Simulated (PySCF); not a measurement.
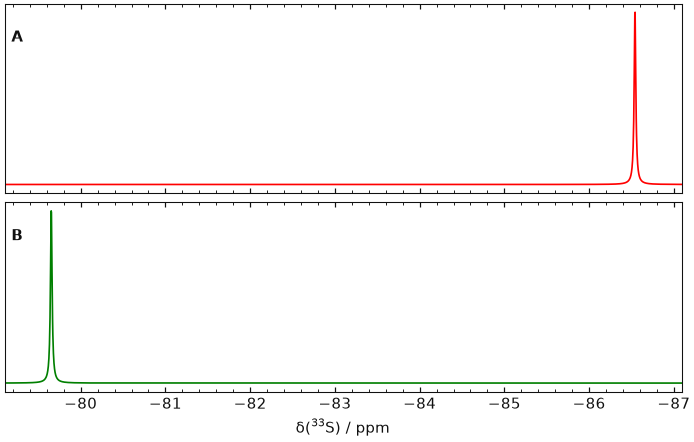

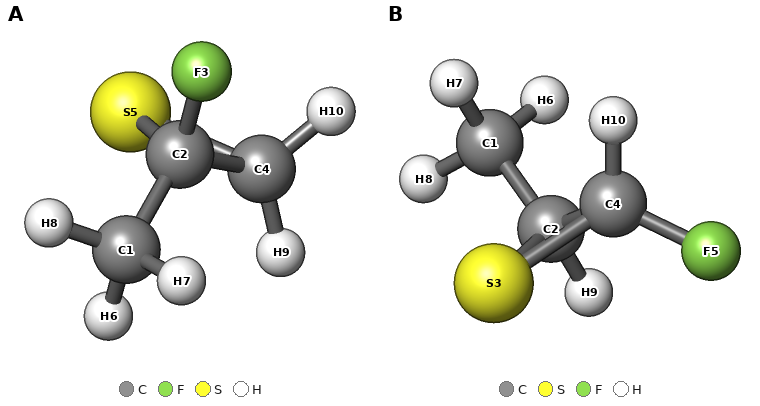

Related molecules: A is C₃H₅FS, SMILES C[C@@]1(F)CS1; B is C₃H₅FS, SMILES C[C@@H]1S[C@H]1F. GIAO ³³S shifts against CS₂, WP04/pcSseg-2, PySCF, at a PBE0-D3(BJ)/def2-SVP geometry (no frequency check); fully decoupled, line heights follow the number of nuclei within a panel, widths are arbitrary (no quadrupolar broadening); values of one conformer, averaged over methyl-type rotors and exact or near symmetry.

Q: How does the ³³S shift respond?

A: From A (−86.5 ppm) to B (−79.7 ppm) the nucleus is deshielded by 6.9 ppm.

Timing: of two timed runs behind this (WP04/pcSseg-2 NMR shielding; inputs of 10 atoms), the shorter took 37 s of wall time and the longer 39 s, on one thread (processor not recorded).
